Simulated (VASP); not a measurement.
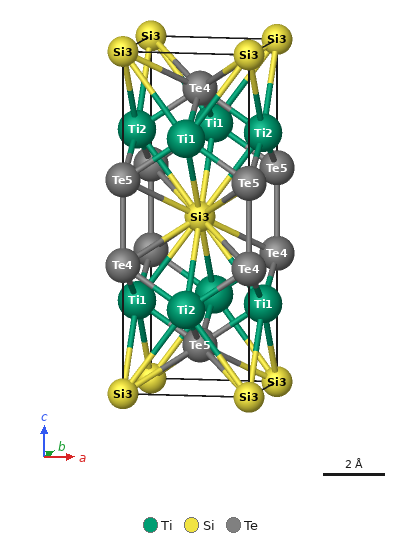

Fig. 1: The starting structure (ball-and-stick view of the cell 2 times as large as that of the calculation, set on its symmetry axes, seen slightly off an axis; atoms are numbered from 1 in the order of the input).

# Run report: Ti2SiTe2, geometry relaxation (part 1 of 6)

The run: geometry relaxation of Ti2SiTe2 (I4/mmm, 5 atoms in the cell). Method and program: Kohn-Sham DFT of a periodic cell, PBE, VASP PAW PBE potentials, recommended, no spin polarisation (VASP 6.6.1).

The structure was made by swapping elements on the sites of another compound; it need not be a known phase. The run did not end well.

OSZICAR:
```
N       E                     dE             d eps       ncg     rms          rms(c)
DAV:   1     0.411801879288E+03    0.41180E+03   -0.19280E+04   864   0.168E+03
DAV:   2     0.255016263954E+02   -0.38630E+03   -0.38279E+03   888   0.476E+02
DAV:   3    -0.224314082287E+02   -0.47933E+02   -0.47475E+02  1528   0.138E+02
DAV:   4    -0.269800773794E+02   -0.45487E+01   -0.45164E+01  1336   0.376E+01
DAV:   5    -0.272270580213E+02   -0.24698E+00   -0.24684E+00  1280   0.758E+00    0.180E+01
RMM:   6    -0.256971905876E+02    0.15299E+01   -0.13119E+01  1168   0.266E+01    0.577E+00
RMM:   7    -0.252388496946E+02    0.45834E+00   -0.16241E+00  1072   0.950E+00    0.533E+00
RMM:   8    -0.252578496359E+02   -0.19000E-01   -0.10487E+00  1134   0.614E+00    0.149E+00
RMM:   9    -0.252694268127E+02   -0.11577E-01   -0.28084E-01  1213   0.351E+00    0.844E-01
RMM:  10    -0.252772715463E+02   -0.78447E-02   -0.15876E-01  1330   0.182E+00    0.438E-01
RMM:  11    -0.252798682383E+02   -0.25967E-02   -0.40530E-02  1349   0.107E+00    0.235E-01
RMM:  12    -0.252821111739E+02   -0.22429E-02   -0.25095E-02  1269   0.697E-01    0.129E-01
RMM:  13    -0.252830549746E+02   -0.94380E-03   -0.11325E-02  1240   0.561E-01    0.723E-02
RMM:  14    -0.252837422515E+02   -0.68728E-03   -0.81387E-03  1133   0.393E-01    0.446E-02
RMM:  15    -0.252842360579E+02   -0.49381E-03   -0.51817E-03  1044   0.250E-01    0.516E-02
RMM:  16    -0.252845015868E+02   -0.26553E-03   -0.28261E-03   919   0.192E-01    0.687E-02
RMM:  17    -0.252846945716E+02   -0.19298E-03   -0.21055E-03   891   0.165E-01    0.653E-02
RMM:  18    -0.252847946741E+02   -0.10010E-03   -0.13565E-03   826   0.157E-01    0.642E-02
RMM:  19    -0.252848842457E+02   -0.89572E-04   -0.11535E-03   847   0.142E-01    0.558E-02
RMM:  20    -0.252849481043E+02   -0.63859E-04   -0.83854E-04   730   0.123E-01
   1 F= -.25284948E+02 E0= -.25252944E+02  d E =-.252849E+02
       N       E                     dE             d eps       ncg     rms          rms(c)
DAV:   1    -0.910214431566E+02   -0.65737E+02   -0.11416E+03  1544   0.358E+02    0.128E+02
RMM:   2     0.937537348630E+02    0.18478E+03   -0.47006E+02  1229   0.289E+02    0.299E+01
RMM:   3     0.860910304267E+02   -0.76627E+01   -0.23149E+02  1241   0.115E+02    0.207E+01
RMM:   4     0.762983357503E+02   -0.97927E+01   -0.10292E+02  1263   0.782E+01    0.198E+01
RMM:   5     0.660757669114E+02   -0.10223E+02   -0.11976E+02  1234   0.717E+01    0.128E+01
RMM:   6     0.562614911339E+02   -0.98143E+01   -0.92842E+01  1292   0.455E+01    0.140E+01
RMM:   7     0.485352289597E+02   -0.77263E+01   -0.73454E+01  1252   0.410E+01    0.118E+01
RMM:   8     0.405438237646E+02   -0.79914E+01   -0.76216E+01  1317   0.338E+01    0.118E+01
RMM:   9     0.342219822879E+02   -0.63218E+01   -0.57748E+01  1229   0.288E+01    0.155E+01
RMM:  10     0.305376077326E+02   -0.36844E+01   -0.58327E+01  1256   0.430E+01    0.841E+00
RMM:  11     0.274837728703E+02   -0.30538E+01   -0.30746E+01  1266   0.251E+01    0.460E+00
RMM:  12     0.241414745983E+02   -0.33423E+01   -0.30590E+01  1278   0.188E+01    0.834E+00
RMM:  13     0.232733541977E+02   -0.86812E+00   -0.17286E+01  1229   0.207E+01    0.458E+00
RMM:  14     0.209170692692E+02   -0.23563E+01   -0.25378E+01  1248   0.205E+01    0.502E+00
RMM:  15     0.206471358572E+02   -0.26993E+00   -0.42769E+00  1215   0.191E+01    0.175E+00
RMM:  16     0.191419753367E+02   -0.15052E+01   -0.14973E+01  1268   0.132E+01    0.299E+00
RMM:  17     0.186701785563E+02   -0.47180E+00   -0.44670E+00  1358   0.123E+01    0.325E+00
RMM:  18     0.175473510659E+02   -0.11228E+01   -0.98018E+00  1185   0.119E+01    0.458E+00
RMM:  19     0.178574098411E+02    0.31006E+00   -0.50958E+00  1311   0.142E+01    0.337E+00
RMM:  20     0.171687517441E+02   -0.68866E+00   -0.10081E+01  1325   0.125E+01    0.451E+00
RMM:  21     0.167227129622E+02   -0.44604E+00   -0.40553E+00  1300   0.104E+01    0.468E+00
RMM:  22     0.162360074396E+02   -0.48671E+00   -0.33014E+00  1194   0.103E+01    0.426E+00
RMM:  23     0.156802992493E+02   -0.55571E+00   -0.54344E+00  1191   0.970E+00    0.428E+00
RMM:  24     0.153480141770E+02   -0.33229E+00   -0.37383E+00  1237   0.974E+00    0.412E+00
RMM:  25     0.149246911656E+02   -0.42332E+00   -0.47029E+00  1204   0.885E+00    0.440E+00
RMM:  26     0.146341515753E+02   -0.29054E+00   -0.29314E+00  1103   0.862E+00    0.457E+00
RMM:  27     0.145351809293E+02   -0.98971E-01   -0.34068E+00  1422   0.948E+00    0.453E+00
RMM:  28     0.143187003557E+02   -0.21648E+00   -0.26657E+00  1277   0.869E+00    0.449E+00
RMM:  29     0.140507415024E+02   -0.26796E+00   -0.29909E+00  1279   0.803E+00    0.449E+00
RMM:  30     0.139087958585E+02   -0.14195E+00   -0.15737E+00  1140   0.784E+00    0.466E+00
RMM:  31     0.135930232089E+02   -0.31577E+00   -0.30908E+00  1025   0.770E+00    0.482E+00
RMM:  32     0.134139870530E+02   -0.17904E+00   -0.18234E+00  1011   0.754E+00    0.501E+00
RMM:  33     0.130634580375E+02   -0.35053E+00   -0.29325E+00  1268   0.782E+00    0.526E+00
RMM:  34     0.128790791021E+02   -0.18438E+00   -0.19702E+00   997   0.740E+00    0.526E+00
RMM:  35     0.126415804955E+02   -0.23750E+00   -0.24924E+00   913   0.731E+00    0.545E+00
RMM:  36     0.125551534361E+02   -0.86427E-01   -0.18345E+00  1311   0.752E+00    0.548E+00
RMM:  37     0.124699500697E+02   -0.85203E-01   -0.24701E+00  1478   0.767E+00    0.547E+00
RMM:  38     0.121866589836E+02   -0.28329E+00   -0.14986E+00  1405   0.778E+00    0.589E+00
RMM:  39     0.118721580009E+02   -0.31450E+00   -0.30082E+00  1166   0.703E+00    0.608E+00
RMM:  40     0.117765437963E+02   -0.95614E-01   -0.13427E+00   962   0.690E+00    0.621E+00
RMM:  41     0.114606485350E+02   -0.31590E+00   -0.27380E+00  1202   0.697E+00    0.664E+00
RMM:  42     0.114404720763E+02   -0.20176E-01   -0.13068E+00  1256   0.693E+00    0.646E+00
RMM:  43     0.116341395905E+02    0.19367E+00   -0.19143E+00  1591   0.781E+00    0.575E+00
RMM:  44     0.115542964928E+02   -0.79843E-01   -0.29327E+00  1558   0.720E+00    0.534E+00
RMM:  45     0.114137517441E+02   -0.14054E+00   -0.15402E+00  1317   0.647E+00    0.504E+00
RMM:  46     0.111318933135E+02   -0.28186E+00   -0.16669E+00  1299   0.669E+00    0.506E+00
RMM:  47     0.108621989465E+02   -0.26969E+00   -0.34204E+00  1393   0.700E+00    0.471E+00
RMM:  48     0.105717139774E+02   -0.29048E+00   -0.23324E+00  1258   0.658E+00    0.513E+00
RMM:  49     0.102625263022E+02   -0.30919E+00   -0.32721E+00   988   0.620E+00    0.514E+00
RMM:  50     0.100618214239E+02   -0.20070E+00   -0.18482E+00  1070   0.621E+00    0.537E+00
RMM:  51     0.979922306572E+01   -0.26260E+00   -0.30122E+00  1101   0.611E+00    0.539E+00
RMM:  52     0.929023148801E+01   -0.50899E+00   -0.22536E+00  1575   0.751E+00    0.621E+00
RMM:  53     0.911006962979E+01   -0.18016E+00   -0.23878E+00  1204   0.619E+00    0.610E+00
RMM:  54     0.909672249004E+01   -0.13347E-01   -0.83515E-01  1164   0.613E+00    0.623E+00
RMM:  55     0.901427284175E+01   -0.82450E-01   -0.14359E+00  1197   0.598E+00    0.615E+00
RMM:  56     0.893123361898E+01   -0.83039E-01   -0.11534E+00  1018   0.587E+00    0.627E+00
RMM:  57     0.868120085276E+01   -0.25003E+00   -0.16865E+00  1259   0.605E+00    0.643E+00
RMM:  58     0.853014216274E+01   -0.15106E+00   -0.13683E+00  1010   0.581E+00    0.658E+00
RMM:  59     0.883968355495E+01    0.30954E+00   -0.54557E-01  1535   0.659E+00    0.611E+00
RMM:  60     0.921943287226E+01    0.37975E+00   -0.18688E+00  1594   0.729E+00
   2 F= 0.92194329E+01 E0= 0.92390093E+01  d E =0.345044E+02
       N       E                     dE             d eps       ncg     rms          rms(c)
DAV:   1    -0.579925092487E+02   -0.66832E+02   -0.81559E+02  1424   0.160E+02    0.424E+01
RMM:   2    -0.149397268238E+02    0.43053E+02   -0.19441E+02  1213   0.112E+02    0.131E+01
RMM:   3    -0.265729076142E+02   -0.11633E+02   -0.16215E+02  1291   0.578E+01    0.126E+01
RMM:   4    -0.226321565965E+02    0.39408E+01   -0.23689E+01  1091   0.411E+01    0.715E+00
RMM:   5    -0.252955353910E+02   -0.26634E+01   -0.16224E+01  1181   0.188E+01    0.776E+00
RMM:   6    -0.240145782137E+02    0.12810E+01   -0.76517E+00  1207   0.164E+01    0.439E+00
RMM:   7    -0.245381819570E+02   -0.52360E+00   -0.48244E+00  1377   0.805E+00    0.279E+00
RMM:   8    -0.250878018799E+02   -0.54962E+00   -0.58628E+00  1293   0.125E+01    0.328E+00
RMM:   9    -0.250909568950E+02   -0.31550E-02   -0.19831E+00  1296   0.693E+00    0.190E+00
RMM:  10    -0.252382748213E+02   -0.14732E+00   -0.26554E+00  1253   0.535E+00    0.989E-01
RMM:  11    -0.253945108871E+02   -0.15624E+00   -0.15075E+00  1356   0.362E+00    0.173E+00
RMM:  12    -0.254954570456E+02   -0.10095E+00   -0.10266E+00  1383   0.299E+00    0.126E+00
RMM:  13    -0.255670907298E+02   -0.71634E-01   -0.77811E-01  1320   0.242E+00    0.106E+00
RMM:  14    -0.256249476198E+02   -0.57857E-01   -0.57751E-01  1420   0.201E+00    0.958E-01
RMM:  15    -0.256685076616E+02   -0.43560E-01   -0.46951E-01  1320   0.190E+00    0.584E-01
RMM:  16    -0.257127917815E+02   -0.44284E-01   -0.44850E-01  1277   0.179E+00    0.490E-01
RMM:  17    -0.257526109645E+02   -0.39819E-01   -0.34555E-01  1280   0.131E+00    0.513E-01
RMM:  18    -0.257796378774E+02   -0.27027E-01   -0.29080E-01  1198   0.116E+00    0.431E-01
RMM:  19    -0.258035523707E+02   -0.23914E-01   -0.24202E-01  1197   0.105E+00    0.418E-01
RMM:  20    -0.258214746516E+02   -0.17922E-01   -0.20907E-01  1279   0.108E+00    0.319E-01
RMM:  21    -0.258386911922E+02   -0.17217E-01   -0.18549E-01  1295   0.988E-01    0.220E-01
RMM:  22    -0.258535085072E+02   -0.14817E-01   -0.15335E-01  1097   0.781E-01    0.228E-01
RMM:  23    -0.258667033434E+02   -0.13195E-01   -0.13440E-01  1001   0.711E-01    0.241E-01
RMM:  24    -0.258785295663E+02   -0.11826E-01   -0.12228E-01   942   0.638E-01    0.242E-01
RMM:  25    -0.258885781674E+02   -0.10049E-01   -0.10390E-01   948   0.581E-01    0.233E-01
RMM:  26    -0.258976951394E+02   -0.91170E-02   -0.94715E-02   910   0.549E-01    0.229E-01
RMM:  27    -0.259057546797E+02   -0.80595E-02   -0.82743E-02   890   0.497E-01    0.229E-01
RMM:  28    -0.259131682889E+02   -0.74136E-02   -0.75417E-02   845   0.465E-01    0.243E-01
RMM:  29    -0.259197306023E+02   -0.65623E-02   -0.67160E-02   752   0.430E-01    0.252E-01
RMM:  30    -0.259255851722E+02   -0.58546E-02   -0.60747E-02   878   0.419E-01    0.260E-01
RMM:  31    -0.259310444287E+02   -0.54593E-02   -0.55948E-02   775   0.387E-01    0.263E-01
RMM:  32    -0.259358731807E+02   -0.48288E-02   -0.49667E-02   836   0.367E-01    0.265E-01
RMM:  33    -0.259404632166E+02   -0.45900E-02   -0.47492E-02   871   0.360E-01    0.259E-01
RMM:  34    -0.259445520625E+02   -0.40888E-02   -0.41826E-02   817   0.335E-01    0.261E-01
RMM:  35    -0.259486348952E+02   -0.40828E-02   -0.41365E-02   718   0.317E-01    0.262E-01
RMM:  36    -0.259522153060E+02   -0.35804E-02   -0.36422E-02   708   0.303E-01    0.265E-01
RMM:  37    -0.259558684330E+02   -0.36531E-02   -0.36934E-02   770   0.292E-01    0.264E-01
RMM:  38    -0.259590754834E+02   -0.32071E-02   -0.32418E-02   661   0.279E-01    0.266E-01
RMM:  39    -0.259623972716E+02   -0.33218E-02   -0.33444E-02   638   0.270E-01    0.267E-01
RMM:  40    -0.259652727098E+02   -0.28754E-02   -0.29150E-02   646   0.261E-01    0.268E-01
RMM:  41    -0.259682979396E+02   -0.30252E-02   -0.30389E-02   668   0.255E-01    0.271E-01
RMM:  42    -0.259708876472E+02   -0.25897E-02   -0.26389E-02   654   0.249E-01    0.271E-01
RMM:  43    -0.259736069584E+02   -0.27193E-02   -0.27498E-02   633   0.239E-01    0.270E-01
RMM:  44    -0.259759333700E+02   -0.23264E-02   -0.23737E-02   641   0.234E-01    0.270E-01
RMM:  45    -0.259783714603E+02   -0.24381E-02   -0.24719E-02   629   0.226E-01    0.270E-01
RMM:  46    -0.259804457611E+02   -0.20743E-02   -0.21212E-02   642   0.222E-01    0.270E-01
RMM:  47    -0.259825814130E+02   -0.21357E-02   -0.22111E-02   750   0.222E-01    0.263E-01
RMM:  48    -0.259844259366E+02   -0.18445E-02   -0.18863E-02   654   0.211E-01    0.263E-01
RMM:  49    -0.259863375574E+02   -0.19116E-02   -0.19498E-02   609   0.206E-01    0.263E-01
RMM:  50    -0.259879639430E+02   -0.16264E-02   -0.16798E-02   707   0.204E-01    0.264E-01
RMM:  51    -0.259896480504E+02   -0.16841E-02   -0.17161E-02   597   0.194E-01    0.264E-01
RMM:  52    -0.259910881894E+02   -0.14401E-02   -0.14887E-02   624   0.193E-01    0.265E-01
RMM:  53    -0.259925601606E+02   -0.14720E-02   -0.15088E-02   603   0.188E-01    0.265E-01
RMM:  54    -0.259938344027E+02   -0.12742E-02   -0.13141E-02   632   0.185E-01    0.265E-01
RMM:  55    -0.259951190077E+02   -0.12846E-02   -0.13238E-02   633   0.181E-01    0.265E-01
RMM:  56    -0.259962376990E+02   -0.11187E-02   -0.11579E-02   603   0.178E-01    0.265E-01
RMM:  57    -0.259973072513E+02   -0.10696E-02   -0.11653E-02   811   0.185E-01    0.258E-01
RMM:  58    -0.259982959689E+02   -0.98872E-03   -0.10207E-02   644   0.172E-01    0.259E-01
RMM:  59    -0.259992789836E+02   -0.98301E-03   -0.10163E-02   619   0.167E-01    0.260E-01
RMM:  60    -0.260001613693E+02   -0.88239E-03   -0.89956E-03   603   0.164E-01
   3 F= -.26000161E+02 E0= -.25966831E+02  d E =-.715213E+00
       N       E                     dE             d eps       ncg     rms          rms(c)
DAV:   1    -0.261354934040E+02   -0.13621E+00   -0.13562E+00  1240   0.905E+00    0.175E+00
RMM:   2    -0.261447615711E+02   -0.92682E-02   -0.70287E-01  1180   0.517E+00    0.120E+00
RMM:   3    -0.261043854235E+02    0.40376E-01   -0.76413E-02  1096   0.222E+00    0.361E-01
RMM:   4    -0.261049972388E+02   -0.61182E-03   -0.48952E-02  1105   0.935E-01    0.350E-01
RMM:   5    -0.261041172290E+02    0.88001E-03   -0.14885E-02  1158   0.805E-01    0.540E-02
RMM:   6    -0.261046778168E+02   -0.56059E-03   -0.60971E-03  1118   0.320E-01    0.434E-02
RMM:   7    -0.261050763452E+02   -0.39853E-03   -0.40378E-03   875   0.200E-01    0.349E-02
RMM:   8    -0.261052572382E+02   -0.18089E-03   -0.21208E-03   868   0.177E-01    0.753E-03
RMM:   9    -0.261054453712E+02   -0.18813E-03   -0.20106E-03   768   0.135E-01    0.128E-02
RMM:  10    -0.261055366200E+02   -0.91249E-04   -0.10600E-03   709   0.109E-01    0.135E-02
RMM:  11    -0.261056280948E+02   -0.91475E-04   -0.10237E-03   700   0.103E-01    0.198E-02
RMM:  12    -0.261056836217E+02   -0.55527E-04   -0.68090E-04   592   0.948E-02
   4 F= -.26105684E+02 E0= -.26066236E+02  d E =-.820736E+00
       N       E                     dE             d eps       ncg     rms          rms(c)
DAV:   1    -0.298020730741E+02   -0.36964E+01   -0.73534E+01  1312   0.873E+01    0.174E+01
RMM:   2    -0.288694832826E+02    0.93259E+00   -0.86597E+01  1239   0.574E+01    0.714E+00
RMM:   3    -0.270491005408E+02    0.18204E+01   -0.95425E+00  1150   0.164E+01    0.466E+00
RMM:   4    -0.260821313635E+02    0.96697E+00   -0.25710E+00  1142   0.793E+00    0.302E+00
RMM:   5    -0.259145538706E+02    0.16758E+00   -0.13085E+00  1216   0.473E+00    0.922E-01
RMM:   6    -0.259980679895E+02   -0.83514E-01   -0.11900E+00  1271   0.412E+00    0.127E+00
RMM:   7    -0.259657370206E+02    0.32331E-01   -0.20834E-01  1180   0.325E+00    0.423E-01
RMM:   8    -0.259803598562E+02   -0.14623E-01   -0.13327E-01  1348   0.156E+00    0.388E-01
RMM:   9    -0.259971947886E+02   -0.16835E-01   -0.10027E-01  1297   0.137E+00    0.500E-01
RMM:  10    -0.259964048343E+02    0.78995E-03   -0.61797E-02  1252   0.156E+00    0.179E-01
RMM:  11    -0.260017446716E+02   -0.53398E-02   -0.58891E-02  1208   0.831E-01    0.143E-01
RMM:  12    -0.260038220685E+02   -0.20774E-02   -0.23175E-02  1179   0.594E-01    0.218E-01
RMM:  13    -0.260054967011E+02   -0.16746E-02   -0.19040E-02  1099   0.493E-01    0.143E-01
RMM:  14    -0.260066419450E+02   -0.11452E-02   -0.12688E-02  1083   0.428E-01    0.970E-02
RMM:  15    -0.260077352017E+02   -0.10933E-02   -0.11792E-02  1001   0.358E-01    0.857E-02
RMM:  16    -0.260083963107E+02   -0.66111E-03   -0.74263E-03   875   0.292E-01    0.946E-02
RMM:  17    -0.260090930181E+02   -0.69671E-03   -0.74101E-03   897   0.257E-01    0.110E-01
RMM:  18    -0.260095150408E+02   -0.42202E-03   -0.48511E-03   757   0.221E-01    0.111E-01
RMM:  19    -0.260099329496E+02   -0.41791E-03   -0.47924E-03   736   0.206E-01    0.111E-01
RMM:  20    -0.260102366133E+02   -0.30366E-03   -0.35404E-03   736   0.189E-01    0.109E-01
RMM:  21    -0.260105202847E+02   -0.28367E-03   -0.33364E-03   698   0.178E-01    0.112E-01
RMM:  22    -0.260107387989E+02   -0.21851E-03   -0.28941E-03   801   0.185E-01    0.882E-02
RMM:  23    -0.260109520932E+02   -0.21329E-03   -0.24788E-03   733   0.170E-01    0.714E-02
RMM:  24    -0.260111328959E+02   -0.18080E-03   -0.21628E-03   685   0.159E-01    0.690E-02
RMM:  25    -0.260112942457E+02   -0.16135E-03   -0.19184E-03   607   0.150E-01    0.697E-02
RMM:  26    -0.260114322665E+02   -0.13802E-03   -0.16802E-03   636   0.146E-01    0.696E-02
RMM:  27    -0.260115632057E+02   -0.13094E-03   -0.15969E-03   648   0.143E-01    0.674E-02
RMM:  28    -0.260116700169E+02   -0.10681E-03   -0.13858E-03   625   0.141E-01    0.629E-02
RMM:  29    -0.260117653037E+02   -0.95287E-04   -0.12867E-03   766   0.146E-01    0.552E-02
RMM:  30    -0.260118502321E+02   -0.84928E-04   -0.11268E-03   622   0.137E-01    0.497E-02
RMM:  31    -0.260119291668E+02   -0.78935E-04   -0.10284E-03   588   0.133E-01    0.503E-02
RMM:  32    -0.260120047625E+02   -0.75596E-04   -0.99301E-04   611   0.130E-01
   5 F= -.26012005E+02 E0= -.25968928E+02  d E =-.727057E+00
       N       E                     dE             d eps       ncg     rms          rms(c)
DAV:   1    -0.277851235650E+02   -0.17732E+01   -0.35553E+01  1208   0.604E+01    0.104E+01
RMM:   2    -0.274756530888E+02    0.30947E+00   -0.19470E+01  1168   0.319E+01    0.690E+00
RMM:   3    -0.260890019508E+02    0.13867E+01   -0.23599E+00  1078   0.132E+01    0.182E+00
RMM:   4    -0.260840544604E+02    0.49475E-02   -0.13662E+00  1112   0.573E+00    0.103E+00
RMM:   5    -0.260861894959E+02   -0.21350E-02   -0.28385E-01  1177   0.269E+00    0.498E-01
RMM:   6    -0.260985717490E+02   -0.12382E-01   -0.12316E-01  1292   0.142E+00    0.513E-01
RMM:   7    -0.261032111000E+02   -0.46394E-02   -0.40775E-02  1279   0.996E-01    0.190E-01
RMM:   8    -0.261084184914E+02   -0.52074E-02   -0.47488E-02  1231   0.693E-01    0.840E-02
RMM:   9    -0.261097364414E+02   -0.13180E-02   -0.15205E-02  1160   0.453E-01    0.641E-02
RMM:  10    -0.261114318195E+02   -0.16954E-02   -0.17430E-02   980   0.328E-01    0.767E-02
RMM:  11    -0.261127102475E+02   -0.12784E-02   -0.11079E-02   963   0.317E-01    0.155E-01
RMM:  12    -0.261128126838E+02   -0.10244E-03   -0.68703E-03  1126   0.384E-01    0.378E-02
RMM:  13    -0.261135039245E+02   -0.69124E-03   -0.73043E-03   884   0.222E-01    0.298E-02
RMM:  14    -0.261138113647E+02   -0.30744E-03   -0.35116E-03   782   0.172E-01    0.262E-02
```

The PBE cell relaxation behind this (5 atoms in its input) lasted 5.8 min of wall time on 2 MPI ranks of Intel Xeon 6975P-C (Granite Rapids). Command: `mpirun -np 2 vasp_std > vasp.out`. The host was shared with other jobs, which can slow a run.
